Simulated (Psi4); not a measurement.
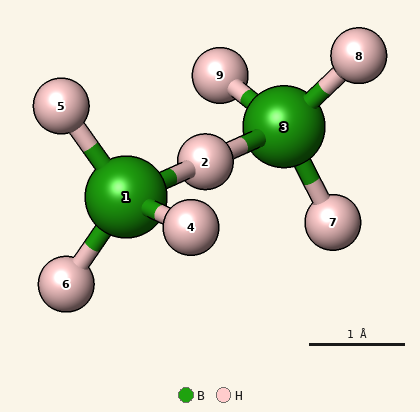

**Figure 1.** The structure (ball-and-stick view, seen at a tilt; atoms are numbered from 1 in the order of the input). Bond lengths as drawn: B–H 1.20 to 1.32 Å.

## Single-point calculation of B2H7 (charge −1)

The run: single-point calculation of B2H7, charge −1, multiplicity 3. Method and program: BP86/cc-pwCVTZ, UKS (Psi4 1.11).

The run did not end well. The geometry is that of the parent species in another charge or spin state. The geometry comes from this level: GFN2-xTB.

The input (job.py)
```python
import psi4

psi4.set_memory('1600 MB')
psi4.set_num_threads(1)
psi4.core.set_output_file('run.log', False)

m = psi4.geometry("""
-1 3
B      1.88779860     0.81719317    -1.40788376
H     -0.00266451     0.00578256     0.00209760
B     -1.88581439    -0.81617271     1.40652315
H      1.31133765     2.90076740    -2.09007489
H      3.71745034     0.81288459    -0.06884272
H      2.06180459    -0.64762804    -3.12978330
H     -3.59592205    -1.24315633    -0.02099486
H     -2.36257340     0.85608373     2.86301067
H     -1.13139793    -2.68575436     2.44596701
units au
symmetry c1
""")

psi4.set_options({
    'basis': 'cc-pwCVTZ',
    'reference': 'uks',
    'puream': True,
    'scf_type': 'df',
    'dft_radial_points': 99,
    'dft_spherical_points': 590,
    'maxiter': 150,
})

e = psi4.energy("bp86")
print(f'bp86 energy: {e:.10f} Eh')
```

Machine: 1 thread of Intel Xeon @ 2.50GHz (Skylake/Cascade Lake), 192 GiB of memory available, shared host.

Launched with:
```bash
python job.py
```

Log
```
=> Loading Basis Set <=

    Name: CC-PWCVTZ
    Role: ORBITAL
    Keyword: BASIS

         ---------------------------------------------------------
                                   SCF
                              UKS Reference
                        1 Threads,   1525 MiB Core
         ---------------------------------------------------------

  ==> Geometry <==

    Molecular point group: c1
    Full point group: C1

    Geometry (in Bohr), charge = -1, multiplicity = 3:

       Center              X                  Y                   Z               Mass
    ------------   -----------------  -----------------  -----------------  -----------------
         B            1.887115360517     0.816842123145    -1.407416354302    11.009305360000
         H           -0.003347749483     0.005431513145     0.002565005698     1.007825032230
         B           -1.886497629483    -0.816523756855     1.406990555698    11.009305360000
         H            1.310654410517     2.900416353145    -2.089607484302     1.007825032230
         H            3.716767100517     0.812533543145    -0.068375314302     1.007825032230
         H            2.061121350517    -0.647979086855    -3.129315894302     1.007825032230
         H           -3.596605289483    -1.243507376855    -0.020527454302     1.007825032230
         H           -2.363256639483     0.855732683145     2.863478075698     1.007825032230
         H           -1.132081169483    -2.686105406855     2.446434415698     1.007825032230

  Running in c1 symmetry.

  Rotational constants: A =      2.09750  B =      0.28678  C =      0.28676 [cm^-1]
  Rotational constants: A =  62881.45186  B =   8597.45327  C =   8596.94657 [MHz]
  Nuclear repulsion =   31.711539737989941

  Charge       = -1
  Multiplicity = 3
  Electrons    = 18
  Nalpha       = 10
  Nbeta        = 8

  ==> Algorithm <==

  SCF Algorithm Type is DF.
  DIIS enabled.
  MOM disabled.
  Fractional occupation disabled.
  Guess Type is SAD.
  Energy threshold   = 1.00e-06
  Density threshold  = 1.00e-06
  Integral threshold = 1.00e-12

  ==> Primary Basis <==

  Basis Set: CC-PWCVTZ
    Blend: CC-PWCVTZ
    Number of shells: 72
    Number of basis functions: 184
    Number of Cartesian functions: 203
    Spherical Harmonics?: true
    Max angular momentum: 3

  ==> DFT Potential <==

   => LibXC <=

    Version 7.1.2

   => Composite Functional: BP86 <=

    BP86 GGA Exchange-Correlation Functional

    Deriv               =              1
    GGA                 =           TRUE
    Meta                =          FALSE

    Exchange Hybrid     =          FALSE
    MP2 Hybrid          =          FALSE

   => Exchange Functionals <=

    1.0000     XC_GGA_X_B88

   => Correlation Functionals <=

    1.0000     XC_GGA_C_P86

   => LibXC Density Thresholds  <==

    XC_GGA_C_P86:  1.00E-15
    XC_GGA_X_B88:  1.00E-15

   => Molecular Quadrature <=

    Radial Scheme          =       TREUTLER
    Pruning Scheme         =           NONE
    Nuclear Scheme         =       TREUTLER

    Blocking Scheme        =         OCTREE
    BS radius alpha        =              1
    Pruning alpha          =              1
    Radial Points          =             99
    Spherical Points       =            590
    Total Points           =         499943
    Total Blocks           =           3523
    Max Points             =            256
    Max Functions          =            180
    Weights Tolerance      =       1.00E-15

   => Loading Basis Set <=

    Name: (CC-PWCVTZ AUX)
    Role: JKFIT
    Keyword: DF_BASIS_SCF

  ==> Integral Setup <==

  DFHelper Memory: AOs need 0.097 GiB; user supplied 0.097 GiB.
  SCF_SUBTYPE=INCORE selected. In-core MEM_DF algorithm will be used.
  Using in-core AOs.

  ==> MemDFJK: Density-Fitted J/K Matrices <==

    J tasked:                   Yes
    K tasked:                    No
    wK tasked:                   No
    Memory [MiB]:                98
    Algorithm:                 Core
    Schwarz Cutoff:           1E-12
    Mask sparsity (%):       4.6609
    Fitting Condition:        1E-10

   => Auxiliary Basis Set <=

  Basis Set: (CC-PWCVTZ AUX)
    Blend: CC-PVTZ-JKFIT
    Number of shells: 120
    Number of basis functions: 368
    Number of Cartesian functions: 437
    Spherical Harmonics?: true
    Max angular momentum: 4

  Cached 50.0% of DFT collocation blocks in 1.019 [GiB].

  Minimum eigenvalue in the overlap matrix is 3.8843299808E-04.
  Reciprocal condition number of the overlap matrix is 5.1055604480E-05.
    Using symmetric orthogonalization.

  ==> Pre-Iterations <==

  SCF Guess: Superposition of Atomic Densities via on-the-fly atomic UHF (no occupation information).

   -------------------------
    Irrep   Nso     Nmo
   -------------------------
     A        184     184
   -------------------------
    Total     184     184
   -------------------------

  ==> Iterations <==

                           Total Energy        Delta E     RMS |[F,P]|

   @DF-UKS iter SAD:   -53.05671196330171   -5.30567e+01   0.00000e+00
   @DF-UKS iter   1:   -53.20464031655820   -1.47928e-01   4.44998e-03 ADIIS/DIIS
   @DF-UKS iter   2:   -52.58213444307789    6.22506e-01   5.91376e-03 ADIIS/DIIS
   @DF-UKS iter   3:   -53.65595433970314   -1.07382e+00   1.31862e-03 ADIIS/DIIS
   @DF-UKS iter   4:   -53.66286975060665   -6.91541e-03   1.05384e-03 ADIIS/DIIS
   @DF-UKS iter   5:   -53.62065351519388    4.22162e-02   1.38073e-03 ADIIS/DIIS
   @DF-UKS iter   6:   -53.64443333719094   -2.37798e-02   1.17741e-03 ADIIS/DIIS
   @DF-UKS iter   7:   -53.67806806668113   -3.36347e-02   7.99893e-04 ADIIS/DIIS
   @DF-UKS iter   8:   -53.69691877218226   -1.88507e-02   4.52754e-04 ADIIS/DIIS
   @DF-UKS iter   9:   -53.69369934994776    3.21942e-03   5.25628e-04 ADIIS/DIIS
   @DF-UKS iter  10:   -53.69865596968285   -4.95662e-03   3.91055e-04 ADIIS/DIIS
   @DF-UKS iter  11:   -53.69934896050627   -6.92991e-04   3.57649e-04 ADIIS/DIIS
   @DF-UKS iter  12:   -53.69698140457554    2.36756e-03   4.46206e-04 ADIIS/DIIS
   @DF-UKS iter  13:   -53.69777200759898   -7.90603e-04   4.20346e-04 ADIIS/DIIS
   @DF-UKS iter  14:   -53.69862674365147   -8.54736e-04   3.93382e-04 ADIIS/DIIS
   @DF-UKS iter  15:   -53.69946218384424   -8.35440e-04   3.63168e-04 ADIIS/DIIS
   @DF-UKS iter  16:   -53.69849433318225    9.67851e-04   3.97946e-04 ADIIS/DIIS
   @DF-UKS iter  17:   -53.69831800091483    1.76332e-04   4.01696e-04 ADIIS/DIIS
   @DF-UKS iter  18:   -53.69741448728926    9.03514e-04   4.31243e-04 ADIIS/DIIS
   @DF-UKS iter  19:   -53.69849613873239   -1.08165e-03   3.97241e-04 ADIIS/DIIS
   @DF-UKS iter  20:   -53.69859016136403   -9.40226e-05   3.93008e-04 ADIIS/DIIS
   @DF-UKS iter  21:   -53.69757598863514    1.01417e-03   4.18596e-04 ADIIS/DIIS
   @DF-UKS iter  22:   -53.69834080675533   -7.64818e-04   4.05032e-04 ADIIS/DIIS
   @DF-UKS iter  23:   -53.69831115074493    2.96560e-05   4.05500e-04 ADIIS/DIIS
   @DF-UKS iter  24:   -53.69817462447836    1.36526e-04   4.05309e-04 ADIIS/DIIS
   @DF-UKS iter  25:   -53.69913412008322   -9.59496e-04   3.70748e-04 ADIIS/DIIS
   @DF-UKS iter  26:   -53.69639431399063    2.73981e-03   4.56791e-04 ADIIS/DIIS
   @DF-UKS iter  27:   -53.69907837627733   -2.68406e-03   3.76654e-04 ADIIS/DIIS
   @DF-UKS iter  28:   -53.69899406020504    8.43161e-05   3.77408e-04 ADIIS/DIIS
   @DF-UKS iter  29:   -53.69914216296088   -1.48103e-04   3.70877e-04 ADIIS/DIIS
   @DF-UKS iter  30:   -53.69903717327517    1.04990e-04   3.75174e-04 ADIIS/DIIS
```

Outcome

```csv
quantity,value
outcome,stopped at the time limit
wall time,4.6 min
peak memory,1.4 GiB
```

The run was cut off by its time limit, so the output is incomplete.
